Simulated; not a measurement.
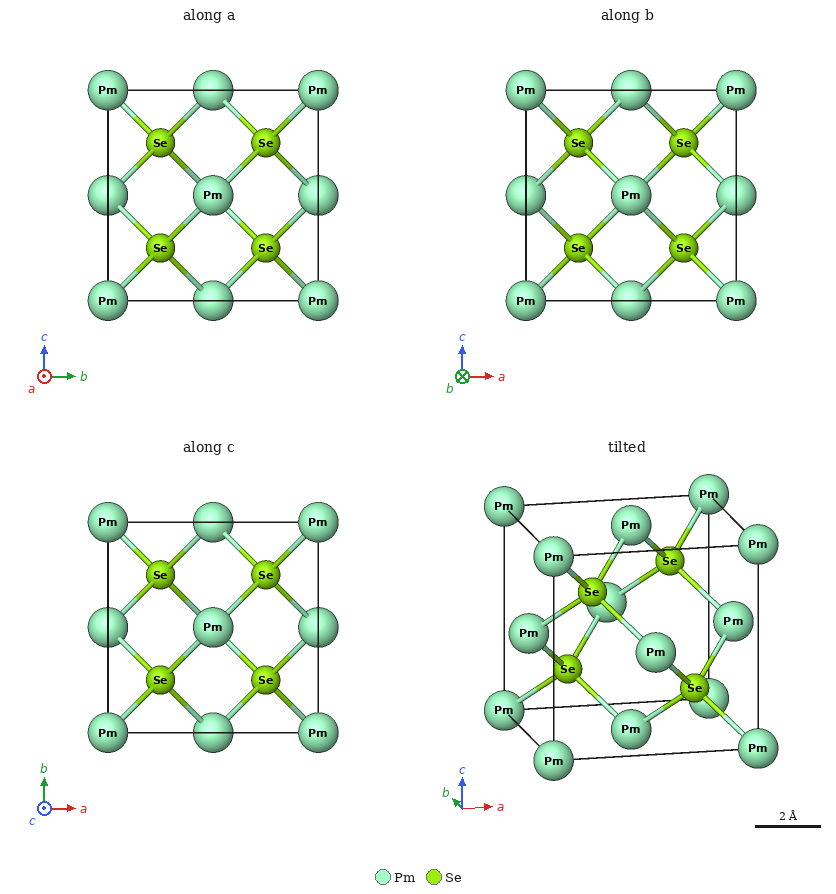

Ball-and-stick representation of a periodic structure, projected along the a axis, along the b axis, along the c axis and slightly off an axis. One conventional unit cell is framed, with atoms on its boundary repeated.

Lattice parameters: a = 6.5035 Å, b = 6.5035 Å, c = 6.5035 Å, α = 90.000°, β = 90.000°, γ = 90.000°.

Express the structure as a CIF with its space group and independent sites.

```cif
data_structure
_symmetry_space_group_name_H-M 'F -4 3 m'
_symmetry_Int_Tables_number 216
_cell_length_a 6.5035
_cell_length_b 6.5035
_cell_length_c 6.5035
_cell_angle_alpha 90.000
_cell_angle_beta 90.000
_cell_angle_gamma 90.000
_cell_volume 275.07
loop_
_atom_site_label
_atom_site_type_symbol
_atom_site_symmetry_multiplicity
_atom_site_Wyckoff_symbol
_atom_site_fract_x
_atom_site_fract_y
_atom_site_fract_z
_atom_site_occupancy
Pm1 Pm 4 a 0.0000 0.0000 0.0000 1
Se1 Se 4 d 0.2500 0.2500 0.7500 1
```

The structure was taken from a structure type filled with these elements by a generator (whether the compound takes this form wasn't checked). Earlier steps of the study, as a rule a relaxation of our own, may have changed the cell and positions, so they can lie some per cent off the listed ones. It was the input of a calculation with the program.

At this level of theory the run's own cell isn't at rest (compressed, at 5 GPa), so its distances can differ from those at equilibrium, the more so the softer the solid.

Run time: the PBE single point behind this (2 atoms in its input) needed 43 s of wall time on 2 threads of Arm Neoverse V2, with a peak memory of 0.68 GiB. Launch command: `dft run input.yaml --threads 2 --pin off --max-ram 2662MiB --backend cpu --events-out ev --progress --plain --runs-dir out`. The host was shared, so the time is rough. The program was a development build.
